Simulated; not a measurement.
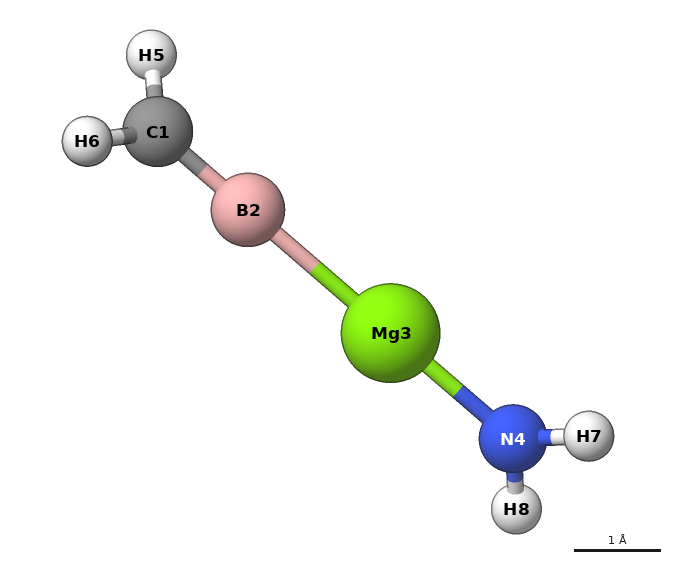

Orthographic view with a scale bar. The computed structure is the end point of a PBE-D4/def2-SVP optimisation. No frequency run is at hand to confirm it as a minimum.

Write Cartesian coordinates in Å in the frame of the picture: x to the right, y up, z towards the viewer, origin at the mean of the atomic positions.

```xyz
8
CH4BMgN
C   -2.04   1.76   0.20
B   -0.98   0.84   0.10
Mg   0.69  -0.60  -0.07
N    2.13  -1.84  -0.21
H   -2.12   2.66  -0.44
H   -2.87   1.65   0.93
H    3.02  -1.81   0.30
H    2.17  -2.67  -0.82
```

Time and hardware: the run behind this (8 atoms in its input) took 18 s on 2 threads of AMD EPYC 7B13. The host was shared, so the time is rough. The program was a development build.
